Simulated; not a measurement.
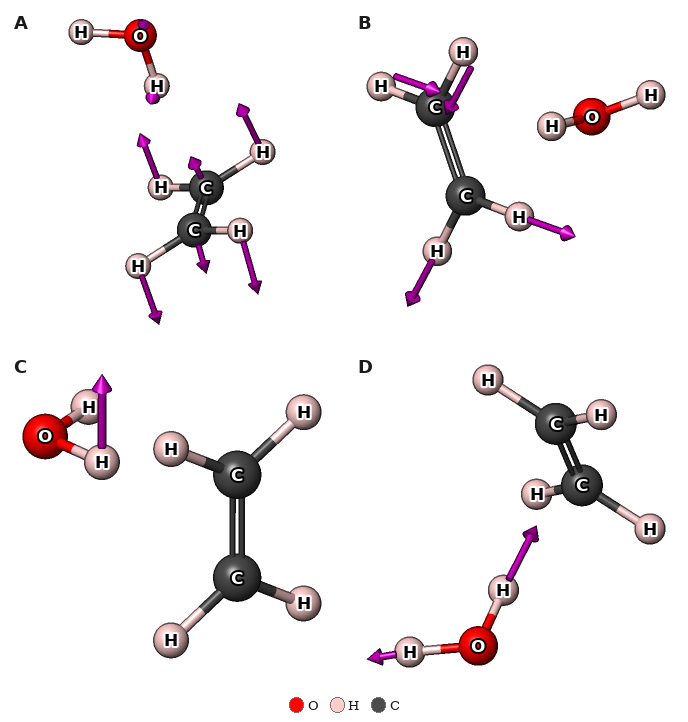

4 normal modes of one molecule or complex, as arrows. Harmonic vibrations computed with RKS PBE0-D4/def2-TZVP at a stationary point of the same level.

**Match the panels to the wavenumbers 60 cm⁻¹, 362 cm⁻¹, 3147 cm⁻¹, 3792 cm⁻¹.**

A: 60 cm⁻¹
B: 3147 cm⁻¹, out-of-phase stretching of 4 C–H bonds
C: 362 cm⁻¹
D: 3792 cm⁻¹, O–H stretching

Time and hardware: the PBE0-D4/def2-TZVP vibrational analysis behind this (9 atoms in its input) needed 48 s of wall time on 2 threads of Arm Neoverse V2. The host was shared, and the program was a development build.
